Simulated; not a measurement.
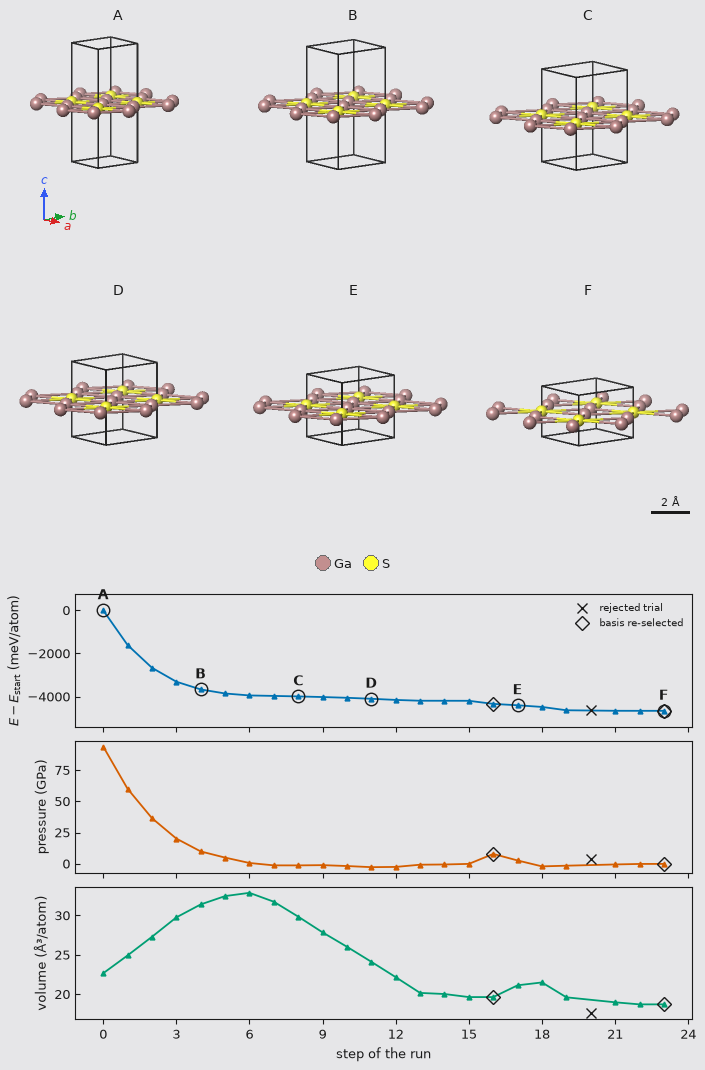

Frames of a relaxation of a crystal of Ga2S (a generated structure, set up in P6/mmm) (coarse preliminary run), marked on the history of the run. A ball-and-stick model of the cell of the calculation, seen slightly off an axis.

All numbers below come from an electronic-structure code, DFT PBE, scalar-relativistic, plane waves, PAW. Settings: plane-wave cutoff 420 eV; k-point mesh 6 × 6 × 4; occupations gaussian; smearing width 0.1 eV; no spin polarisation; cell and atoms relaxed; force threshold 0.04 eV/Å; at most 70 steps.

**Describe the path.**

After 20 accepted moves (23 points after the start) the energy has fallen by 4657 meV per atom. All forces vanish by symmetry, so only the cell relaxes. Pressure: 93.92 GPa at the start and −0.12 GPa at the end. The line search rejected the trial step at point 20 of the run, counted from 0. At 2 points the geometry stayed and the basis and grid were re-selected for the new cell (energy shift of 143 meV per atom at most each time). No atom moves by more than 0.005 Å relative to the cell. The drawn cell changes as follows: a = b 3.517 → 4.904 Å (+39.4 %), c 6.345 → 2.696 Å (−57.5 %); the volume changes by −17.4 %. Among the contacts that change: S–S 6.345 → 2.696 Å, Ga–Ga 2.031 → 2.831 Å, Ga–S 2.031 → 2.831 Å. Near contacts open: Ga–Ga (2.03 → 2.83 Å). The space group stays P6/mmm (No. 191). Energy changes below include the shifts from bases selected anew. From step 0 to 4: volume +38.6 %, energy −3665 meV per atom. From step 4 to 8: volume −4.9 %, energy −324 meV per atom. From step 8 to 11: volume −19.2 %, energy −109 meV per atom. From step 11 to 17: volume −12.4 %, energy −301 meV per atom. From step 17 to 23: volume −11.5 %, energy −257 meV per atom.

Run time: the PBE cell relaxation behind this (3 atoms in its input) took 38 s of wall time on one thread of Intel Xeon Platinum 8488C (Sapphire Rapids), with a peak memory of 0.4 GiB. The command was `dft run input.yaml --threads 1 --pin off --max-ram 2048MiB --backend cpu --events-out ev --progress --plain --runs-dir out`. The host was shared with other jobs. The program was a development build.
